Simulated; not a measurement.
# Ab initio melt-quench of B22.5Ba6.7O60.7Si10.1 (178 atoms), part 4 of 7

Aim: cool B22.5Ba6.7O60.7Si10.1 (178 atoms) from the melt with forces from DFT, and see what structure freezes in.

Kohn-Sham DFT, PBE, PAW (set soft_2), plane waves.

The cell: 40 B, 12 Ba, 108 O and 18 Si. Sampling is at Γ alone, for a cell whose shortest periodic width is 13 Å. No spin–orbit coupling is included.

So far, density (g/cm³): step 5 (structure statistics late in the run) 3.35.

### Step 7. Held at 300 K

A hold at room temperature samples the structure of the quenched cell.

input.yaml reads:

```yaml
crystal:
  lattice:
    - [12.8831, 0.0, 0.0]
    - [0.0, 12.8831, 0.0]
    - [0.0, 0.0, 12.8831]
  atoms:
    - { symbol: B, position: [0.86233, 0.20846, 0.72762] }
    - { symbol: B, position: [0.27658, 0.78159, 0.01938] }
    - { symbol: B, position: [0.76195, 0.83769, 0.14497] }
    - { symbol: B, position: [0.19019, 0.0601, 0.06926] }
    - { symbol: B, position: [0.70341, 0.72743, 0.66875] }
    - { symbol: B, position: [0.99297, 0.05691, 0.73992] }
    - { symbol: B, position: [0.62064, 0.3671, 0.85602] }
    - { symbol: B, position: [0.3922, 0.99593, 0.79008] }
    - { symbol: B, position: [0.33855, 0.73997, 0.48282] }
    - { symbol: B, position: [0.52376, 0.38016, 0.15681] }
    - { symbol: B, position: [0.47943, 0.09179, 0.26872] }
    - { symbol: B, position: [0.83503, 0.24949, 0.43862] }
    - { symbol: B, position: [0.99648, 0.59774, 0.94898] }
    - { symbol: B, position: [0.16599, 0.07825, 0.42377] }
    - { symbol: B, position: [0.00874, 0.06677, 0.55118] }
    - { symbol: B, position: [0.16603, 0.20951, 0.28058] }
    - { symbol: B, position: [0.75549, 0.48554, 0.28406] }
    - { symbol: B, position: [0.0723, 0.34718, 0.38414] }
    - { symbol: B, position: [0.47608, 0.87925, 0.51343] }
    - { symbol: B, position: [0.00156, 0.36977, 0.71532] }
    - { symbol: B, position: [0.03728, 0.829, 0.57097] }
    - { symbol: B, position: [0.6721, 0.13077, 0.14963] }
    - { symbol: B, position: [0.19548, 0.48611, 0.20129] }
    - { symbol: B, position: [0.98377, 0.28732, 0.23273] }
    - { symbol: B, position: [0.65623, 0.31556, 0.04398] }
    - { symbol: B, position: [0.85561, 0.84225, 0.35303] }
    - { symbol: B, position: [0.07877, 0.88897, 0.73904] }
    - { symbol: B, position: [0.4525, 0.39335, 0.41308] }
    - { symbol: B, position: [0.86922, 0.53452, 0.41975] }
    - { symbol: B, position: [0.82943, 0.37431, 0.1381] }
    - { symbol: B, position: [0.68873, 0.30045, 0.68407] }
    - { symbol: B, position: [0.35339, 0.02142, 0.14815] }
    [... 140 atom lines left out ...]
    - { symbol: Si, position: [0.19712, 0.62661, 0.87741] }
    - { symbol: Si, position: [0.6866, 0.84768, 0.48049] }
    - { symbol: Si, position: [0.20085, 0.87701, 0.20077] }
    - { symbol: Si, position: [0.82259, 0.02234, 0.45499] }
    - { symbol: Si, position: [0.02614, 0.48136, 0.10235] }
    - { symbol: Si, position: [0.74869, 0.87999, 0.83094] }
kpoints:
  mp_grid: { grid: [1, 1, 1] }
hamiltonian:
  xc: pbe
scf:
  occupations: { method: fermi_dirac, width: 0.05 }
output:
  forces: true
md:
  timestep: 1.5
  n_steps: 990
  ensemble: nvt_nose_hoover
  temperature: 300
  initial_velocities: maxwell_boltzmann
  seed: 7063
```

On the command line:

```console
$ dft run input.yaml --threads 32 --pin off --max-ram 92160MiB --backend cuda --events-out ev --progress --plain --runs-dir out --max-vram 78GiB
```

Numbers of over 12 decimals in the logs are rounded to 6 here.

The program printed:

```text
[...]
Crystal: 178 atoms, lattice volume = 2138.263 Å³
Basis set: ecut = 420 eV, 41851 PW (Γ), exchange–correlation on 180×180×180 points (8 copies of the dense FFT grid, shifted against one another)
Bands: 658, of which v1, the nominal top of the filled ones, is band 480 counted from 1 (479 counted from 0)
Symmetry: 1 space group operations
k-points: 1
[...]
SCF iter   1: F=—  HF=-150533.484903 eV  |F-HF|=—  |Δ(HF+E_count)|=         —  Δρ=3.24e-3  dr2=2.41e-1  ethr=1.77e-3  ⟨swp⟩=7.0  Hψ=3206  notcnv=0  defer=122
[...]
SCF iter   2: F=—  HF=-150533.491946 eV  |F-HF|=—  |Δ(HF+E_count)|=   7.04e-3  Δρ=1.75e-3  dr2=6.13e-2  ethr=2.51e-5  ⟨swp⟩=2.0  Hψ=1126  notcnv=0  defer=169
[...]
SCF iter  10: F=-150533.498250 eV  HF=-150533.498250 eV  |F-HF|=1.98e-8  |Δ(HF+E_count)|=   1.29e-7  Δρ=1.80e-6  dr2=5.71e-8  ethr=1.04e-11  ⟨swp⟩=4.0  Hψ=1924  notcnv=0
SCF 1 converged in 10 iterations: F = -150533.498250 eV  dr2 = 5.71e-8
[...]
md step     0: t =     0.00 fs  T =   300.0 K  F+E_penalty+E_count = -150533.49825017 eV  E_kin = 6.863706 eV  conserved = -150526.63454423 eV  (10 SCF iters)
[... from here on, the SCF cycles and remarks between the steps are left out ...]
md step    90: t =   135.00 fs  T =   326.6 K  F+E_penalty+E_count = -150535.86262151 eV  E_kin = 7.472367 eV  conserved = -150526.65023133 eV  (9 SCF iters)
md step   190: t =   285.00 fs  T =   316.6 K  F+E_penalty+E_count = -150537.15680207 eV  E_kin = 7.243217 eV  conserved = -150526.67858299 eV  (9 SCF iters)
md step   290: t =   435.00 fs  T =   288.1 K  F+E_penalty+E_count = -150537.21201514 eV  E_kin = 6.590685 eV  conserved = -150526.67364680 eV  (9 SCF iters)
md step   390: t =   585.00 fs  T =   308.9 K  F+E_penalty+E_count = -150536.90373813 eV  E_kin = 7.067117 eV  conserved = -150526.67057076 eV  (9 SCF iters)
md step   490: t =   735.00 fs  T =   311.6 K  F+E_penalty+E_count = -150536.34866373 eV  E_kin = 7.129528 eV  conserved = -150526.66670828 eV  (9 SCF iters)
md step   590: t =   885.00 fs  T =   299.9 K  F+E_penalty+E_count = -150536.98252423 eV  E_kin = 6.862130 eV  conserved = -150526.66468505 eV  (9 SCF iters)
md step   690: t =  1035.00 fs  T =   299.4 K  F+E_penalty+E_count = -150537.73205865 eV  E_kin = 6.851034 eV  conserved = -150526.67677712 eV  (9 SCF iters)
md step   790: t =  1185.00 fs  T =   295.2 K  F+E_penalty+E_count = -150537.33811115 eV  E_kin = 6.753780 eV  conserved = -150526.67359093 eV  (9 SCF iters)
md step   890: t =  1335.00 fs  T =   272.6 K  F+E_penalty+E_count = -150536.57224443 eV  E_kin = 6.236317 eV  conserved = -150526.66574044 eV  (9 SCF iters)
md step   980: t =  1470.00 fs  T =   333.7 K  F+E_penalty+E_count = -150537.08822624 eV  E_kin = 7.635542 eV  conserved = -150526.66454999 eV  (9 SCF iters)
md step   989: t =  1483.50 fs  T =   309.8 K  F+E_penalty+E_count = -150536.47299654 eV  E_kin = 7.088507 eV  conserved = -150526.66537936 eV  (5 SCF iters)
md step   990: t =  1485.00 fs  T =   309.1 K  F+E_penalty+E_count = -150536.44894250 eV  E_kin = 7.071339 eV  conserved = -150526.66508997 eV  (9 SCF iters)
SCF converged after 9 iterations
Free energy (F): -150536.448942 eV
[...]
Internal energy: -150536.448942 eV  (E = F + TS)
E sigma→0 (E₀):  -150536.448942 eV
Fermi energy:    7.355103 eV
[...]
--- Forces (eV/Å), atoms counted from 1 ---
[... 178 lines of forces left out ...]
  max |Σ_I F_I| component: 5.46e-5 eV/Å
--- MD trajectory: 990 steps, t = 0.0 → 1485.0 fs ---
[...]
conserved energy: peak-to-peak 5.247e-2 eV (2.948e-4 eV/atom) over 1485.0 fs
```

Run time: 7.3 min. Hardware: 1 × NVIDIA GB200 with 32 threads of Arm Neoverse V2, shared host; peak memory 1.3 GiB.

That memory is the host's.

The trajectory, sampled:

```tsv
time (fs)	T (K)	potential (meV/atom)	conserved (meV/atom)
0.0	300	0.0	0.00
105.0	335	-12.4	-0.12
195.0	310	-14.6	-0.15
300.0	309	-20.3	-0.22
390.0	298	-21.6	-0.21
495.0	285	-19.8	-0.21
600.0	287	-15.5	-0.18
690.0	282	-12.4	-0.17
795.0	307	-16.2	-0.19
885.0	300	-19.6	-0.17
990.0	299	-23.8	-0.26
1095.0	294	-22.4	-0.22
1185.0	295	-21.6	-0.22
1290.0	304	-21.9	-0.22
1380.0	306	-20.5	-0.23
1485.0	309	-16.6	-0.17
```

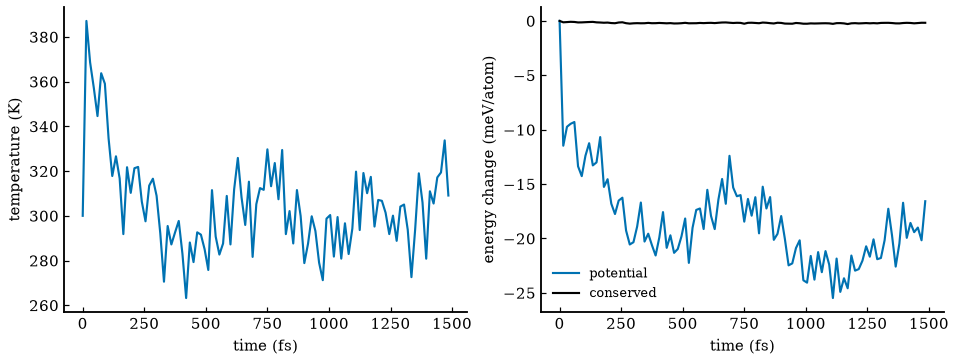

Temperature and energies against time.

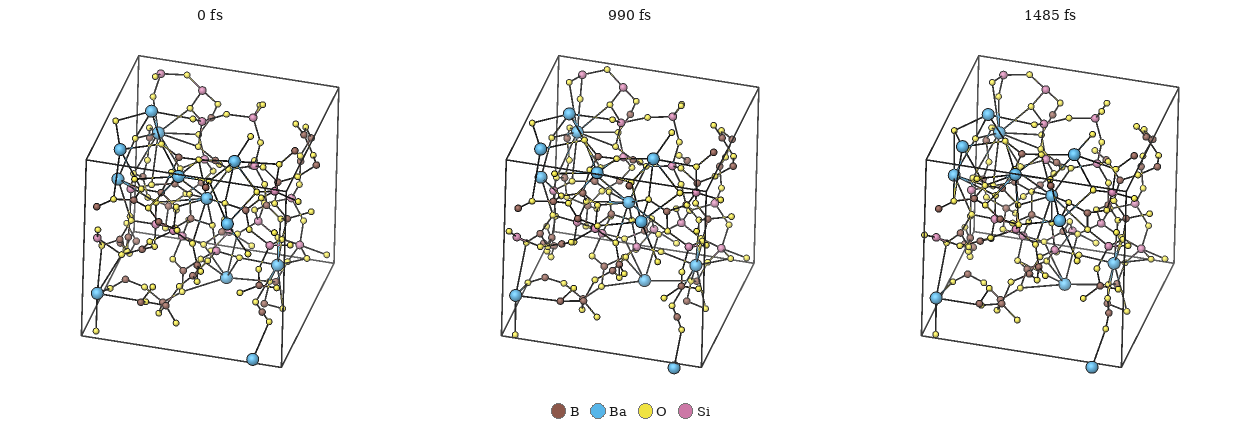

3 frames of the run. Bonds to atoms that aren't drawn are left out.

Mean square displacement from the first frame to the last: B 0.10 Å², Ba 0.21 Å², O 0.16 Å², Si 0.057 Å².

Table of mean square displacement by time lag:

```tsv
time lag (fs)	B (Å²)	Ba (Å²)	O (Å²)	Si (Å²)
100	0.0403	0.0407	0.0676	0.0292
200	0.0539	0.0860	0.0853	0.0417
300	0.0607	0.101	0.0920	0.0442
400	0.0726	0.110	0.109	0.0502
500	0.0734	0.109	0.112	0.0500
600	0.0782	0.105	0.117	0.0527
700	0.0776	0.0988	0.120	0.0537
```

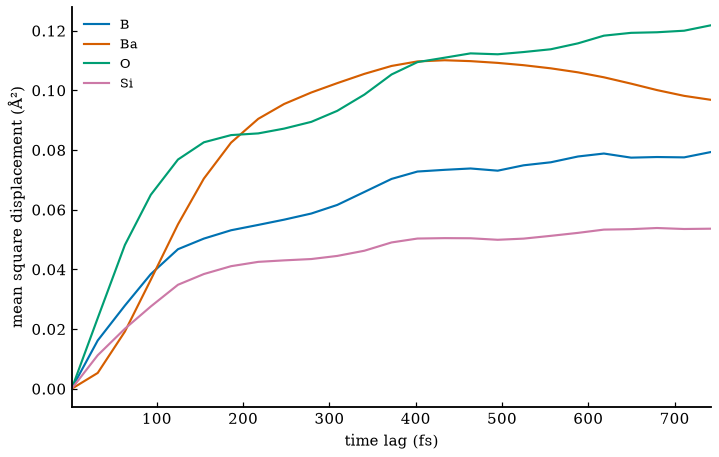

Mean square displacement against time lag.

The vibrational density of states has structure finer than the step of the table below, so its rows give means over 100 cm⁻¹, whole bins alone (the curve runs from 0 to 1486 cm⁻¹). Peaks (cm⁻¹: height): B 673.0: 0.324, 855.3: 0.226, 953.4: 0.188, 1402.1: 0.293; Ba 84.1: 0.56; O 126.2: 1.07, 602.9: 0.577, 855.3: 0.456, 1079.6: 0.437; Si 126.2: 0.0975, 406.6: 0.167, 743.1: 0.0957, 855.3: 0.216.

From 793 steps of 1.5 fs, resolution about 28 cm-1. The vibrational density of states by wavenumber; means over each step; values in 1e-3 per cm⁻¹:

```tsv
wavenumber (cm⁻¹)	B	Ba	O	Si
100	0.111	0.440	0.770	0.0857
200	0.0968	0.0591	0.850	0.0714
300	0.0734	0.0122	0.744	0.0765
400	0.0922	0.00308	0.716	0.142
500	0.116	0.00112	0.533	0.0984
600	0.206	5.0e-4	0.487	0.0796
700	0.259	2.5e-4	0.327	0.0796
800	0.124	1.1e-4	0.261	0.105
900	0.178	1.1e-4	0.312	0.122
1000	0.144	1.0e-4	0.318	0.0713
1100	0.0707	5.3e-5	0.328	0.0552
1200	0.130	3.3e-5	0.126	0.0111
1300	0.198	2.5e-5	0.113	0.00221
1400	0.254	3.0e-5	0.125	0.00211
```

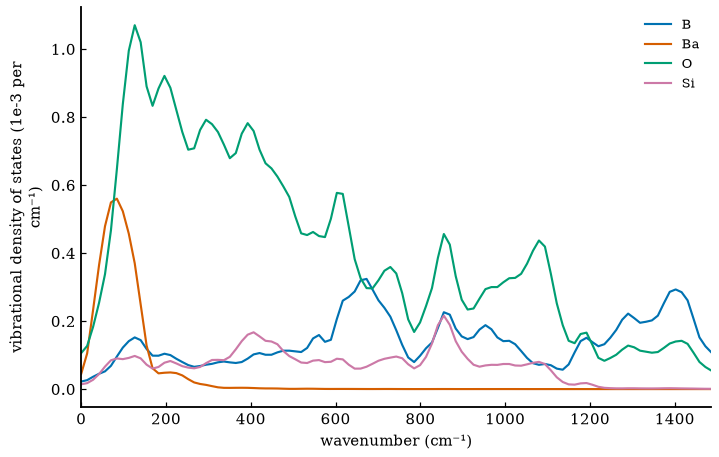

Vibrational density of states, plotted against wavenumber.

Over the second half of 1485 fs the temperature averages 301 K with swings of 15 K r.m.s. The conserved energy stays within 0.29 meV/atom, peak to peak. From first frame to last Ba has the largest mean square displacement, 0.21 Å² at the end; the farthest move is 1.01 Å. Distinct peaks of the vibrational density of states (B) stand at 126, 673, 855, 953 and 1402 cm⁻¹; the one at 673 cm⁻¹ is strongest. The count of bonds goes from 316 in the first frame to 310 in the last, by one set of cutoffs: 17 pairs passed out of them and 11 came within. The run spans 1.49 ps, too short for its means to be equilibrium values.

### Step 8. Distances and neighbours late in the run

The g(r) is a mean over the second half; what follows it is taken at the last frame.

Density 3.35 g/cm³, 12.01 Å³ an atom.

Mean of 14 frames. Pair distribution functions g(r), in bins of 0.2 Å:

```tsv
r (Å)	total	O-O	O-B	O-Si	O-Ba	B-B	B-Si
1.20	0.17	0.00	0.62	0.00	0.00	0.00	0.00
1.40	3.04	0.00	11.15	0.00	0.00	0.00	0.00
1.60	1.58	0.00	1.03	10.51	0.00	0.00	0.00
1.80	0.18	0.00	0.02	1.39	0.00	0.00	0.00
2.00	0.01	0.00	0.02	0.02	0.00	0.00	0.00
2.20	0.12	0.29	0.01	0.00	0.01	0.13	0.00
2.40	1.46	3.46	0.03	0.00	0.64	2.58	0.10
2.60	1.13	1.71	0.21	0.04	2.29	2.63	2.52
2.80	1.14	1.23	0.63	0.26	2.81	0.48	4.31
3.00	0.90	0.77	1.11	0.62	1.46	0.29	0.98
3.20	0.97	0.83	1.23	1.10	0.86	0.40	0.28
3.40	0.96	0.76	1.29	1.12	0.73	0.69	0.27
3.60	1.06	0.73	1.55	1.11	0.82	0.85	0.60
3.80	1.10	0.74	1.34	1.62	0.88	1.00	0.58
4.00	1.05	0.77	1.13	1.56	0.88	1.20	0.98
4.20	0.95	0.95	0.84	1.00	0.77	1.21	1.32
4.40	1.02	1.25	0.75	0.96	0.99	1.06	1.33
4.60	1.06	1.35	0.75	0.88	1.22	1.09	1.44
4.80	1.04	1.23	0.84	0.90	1.19	1.27	1.04
5.00	1.01	1.05	1.00	0.76	1.25	1.02	1.04
5.20	0.97	0.91	1.10	0.89	0.99	0.91	1.13
5.40	0.95	0.91	1.06	1.10	0.89	0.65	0.92
5.60	0.96	0.90	1.12	1.04	0.80	0.70	0.99
5.80	0.97	0.93	1.09	0.99	0.81	0.91	0.87
6.00	1.00	0.94	1.08	1.06	0.89	1.02	0.93
6.20	0.97	0.94	0.99	1.01	0.89	1.03	0.94
```

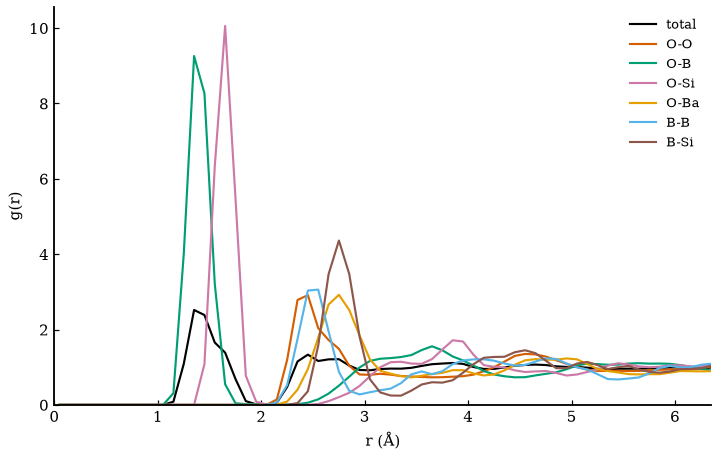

Pair distribution functions, lightly smoothed.

Bonds by pair of elements; cutoffs follow the first minimum of g(r), held within bounds set by covalent radii, and pairs that aren't listed don't count as bonded:

```tsv
pair A-B	cutoff (Å)	bonds	mean length (Å)	spread (Å)	shortest (Å)	B about A	A about B
O-B	1.83	128	1.41	0.073	1.23	1.19	3.2
O-Si	2.16	74	1.65	0.053	1.56	0.685	4.11
O-Ba	3.48	108	2.89	0.272	2.35	1	9
```

How many atoms have how many bonded neighbours:

```tsv
element	mean	2	3	4	5	6	8	9	10	11	12
B	3.2	1	30	9	0	0	0	0	0	0	0
Ba	9	0	0	0	0	1	4	3	2	1	1
O	2.87	35	54	17	2	0	0	0	0	0	0
Si	4.11	0	0	16	2	0	0	0	0	0	0
```

Oxygen atoms by the number of network formers (Si, P, Ge, B, Al, As, Ga) bound to them:

```tsv
network formers bound to O	O atoms	per cent
0	0	0
1	15	13.9
2	92	85.2
3	1	0.9
```

Network units: each former by its oxygen neighbours and how many of them bridge to another former:

```tsv
former	O neighbours	bridging O	atoms
Si	4	2	1
Si	4	3	3
Si	4	4	12
Si	5	5	2
B	2	0	1
B	3	2	8
B	3	3	22
B	4	4	9
```

Rings of the network by King's shortest-path rule, up to 12 atoms, one path for each pair of neighbours; H, halogens, alkali and alkaline-earth atoms are left out, and the last column divides by all other atoms, bonded or not:

```tsv
ring size (atoms)	rings	per network atom
6	4	0.024
8	6	0.036
10	4	0.024
12	9	0.054
```

First main peaks of g(r), for some of the pairs, lie near 2.4 Å (O-O), 1.4 Å (O-B), 1.6 Å (O-Si), 2.7 Å (O-Ba), 2.5 Å (B-B) and 2.7 Å (B-Si). By these cutoffs 75 % of B atoms have 3, 33 % of Ba atoms have 8, 50 % of O atoms have 3 and 89 % of Si atoms have 4 bonded neighbours. 85 % of the oxygens bridge two formers (Si and B) and 14 % are non-bridging; 1 % join three. The commonest B unit has 3 oxygens, 3 of them shared with other formers (22 of 40 atoms). Rings of 12 atoms are the most common (39 % of those counted); sizes run from 6 to 12, where the search stops.

(Continued in part 5 of 7.)

[Logs are printed without paths, hosts, clocks, repeated set-up lines and the standing remarks that a program may print on its own settings, such as how far it seeks lower states.]

[Hosts, paths, dates, database ids (printed as entryN), source tags and the programs' standing remarks are cut or masked in the printed files.]
